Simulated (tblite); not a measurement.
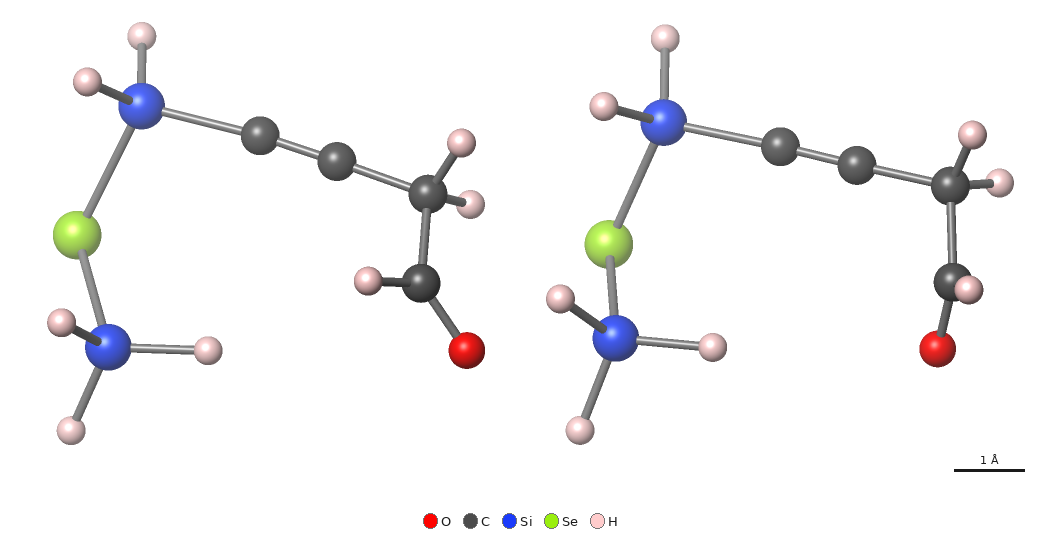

Two geometries of C$_{4}$H$_{8}$OSeSi$_{2}$, drawn at one scale. One is the start of a relaxation, the other its converged end. A ball-and-stick model, seen at a tilt.

Computed with GFN2-xTB geometry optimisation, gas phase (tblite 0.8.0). 

### Which geometry has the lower energy?

The left one is the relaxed one. An H atom moves most after the best rigid fit: 1.19 Å. By element the largest moves are H 1.19 Å, O 0.89 Å, Se 0.39 Å, Si 0.26 Å, C 0.18 Å. Some distances before and after: C–Si 1.816 → 1.846 Å, C–H 1.118 → 1.093 Å, Se–Si 2.282 → 2.306 Å, C–H 1.084 → 1.107 Å. Among the angles between lasting bonds that change: Si–Se–Si 91.1° → 102.3°, H–Si–H 109.1° → 114.8°, C–C–H 118.7° → 113.3°. Among other motions, groups turn about C–C by about 70°. Over 119 geometry steps the energy falls by 21.9 kJ/mol. The run took 1.8 s on 1 thread of Arm Neoverse N1 (shared host).
